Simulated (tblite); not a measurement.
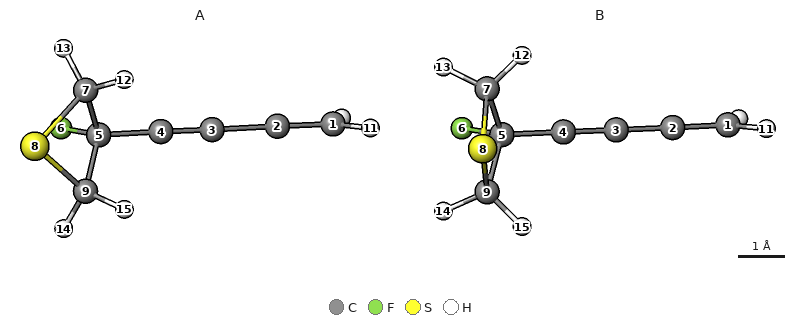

Two geometries of C₇H₆FS (multiplicity 2), drawn at one scale. One is the start of a relaxation, the other its converged end. The picture is a ball-and-stick view, seen at a tilt.

Level of theory: GFN2-xTB geometry optimisation, gas phase in tblite. 

> Which of the two is the end point?

Structure B is the relaxed one. The atom that moves furthest after the best rigid fit is the S atom (1.14 Å). Largest moves by element: S 1.14 Å, H 0.75 Å, C 0.20 Å, F 0.03 Å. Some distances before and after: C–C 1.528 → 1.307 Å, C–F 1.358 → 1.399 Å, C–C 1.573 → 1.538 Å, C–C 1.207 → 1.232 Å. Bond angles that change, for instance: H–C–H 119.9° → 115.4°, C–C–C 91.8° → 96.2°, F–C–C 115.0° → 110.9°. The energy falls by 114.4 kJ/mol in 75 geometry steps.

Cost: the GFN2-xTB geometry optimisation behind this (15 atoms in its input) needed 0.51 s of wall time on one thread of Arm Neoverse V1, with a peak memory of 0.18 GiB. The host was shared with other jobs.
